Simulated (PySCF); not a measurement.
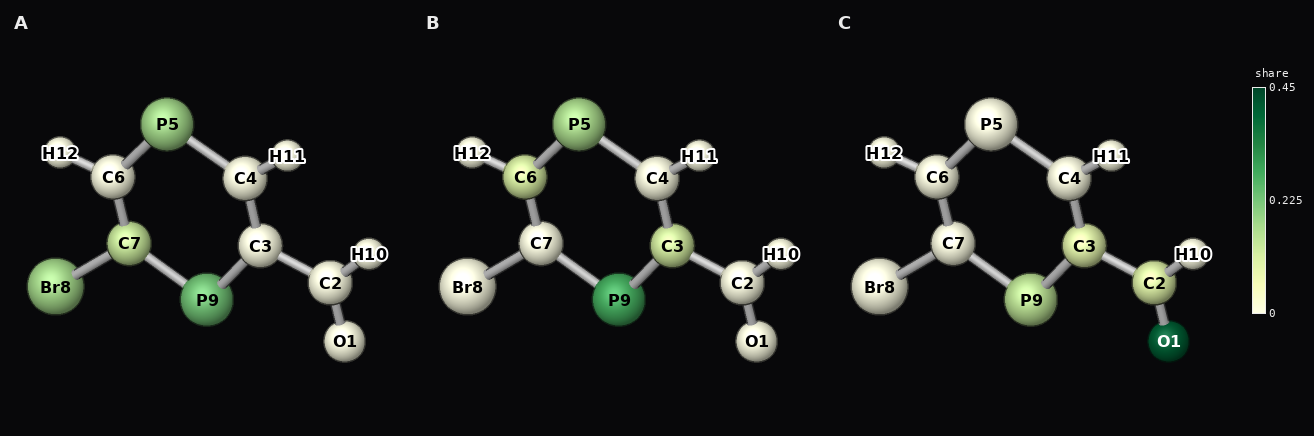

Each panel colours the atoms by their Löwdin share in one orbital (up to four of the largest shares; other atoms are shown as zero). Computed geometry: GFN2-xTB optimisation. No frequency run is at hand to confirm it as a minimum. Method: PBE0/def2-SVPD (PySCF 2.14.0).

Question: The panels show the HOMO−1, HOMO, LUMO, in some order. Which is which?

Answer: A: HOMO, −7.43 eV; P9 0.23, P5 0.18, Br8 0.18, C7 0.13
B: LUMO, −3.33 eV; P9 0.28, P5 0.17, C3 0.12, C6 0.11
C: HOMO−1, −7.86 eV; O1 0.41, P9 0.15, C2 0.10, C3 0.09

The geometry is semi-empirical. Around Br, P such bond lengths and angles can be off by a tenth of an ångström or more and by several degrees, and values that hang on the shape move with them.

The TDDFT PBE0/def2-SVPD run behind this (12 atoms in its input) needed 44 s of wall time on one thread of Arm Neoverse V2, with a peak memory of 0.96 GiB. The host was shared with other jobs, which can slow a run.
